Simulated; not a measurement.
```xyz
6
charge 0, multiplicity 1
C    -0.2943    0.2473    0.3771
Si    0.2693    0.5696   -1.1308
Al   -1.7736    1.2466    1.1421
H     1.4627   -0.9034    2.2385
H     1.0195    0.5765   -2.4124
H     1.8912   -1.1983    2.7763
```

Describe the molecule in this file.

It has 6 atoms: 1 carbon, 3 hydrogen, 1 aluminium and 1 silicon (CH₃AlSi). Judged by distances it falls into 2 fragments: CHAlSi, H2. This geometry has C1 symmetry. Coordination, clear cases only: 1 C bent.

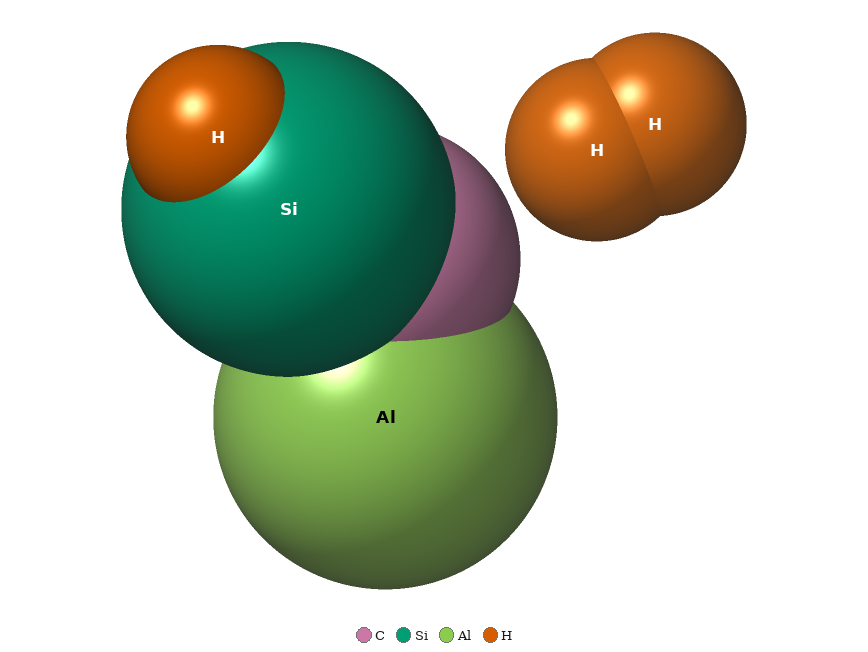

Simulated data, not a measurement (program: the program).

Cost: the wB97M-V/def2-TZVPP run behind this (6 atoms in its input) took 7 s (wall time) on 2 threads of Arm Neoverse V1. The host was shared, so the time is rough. The program was a development build.
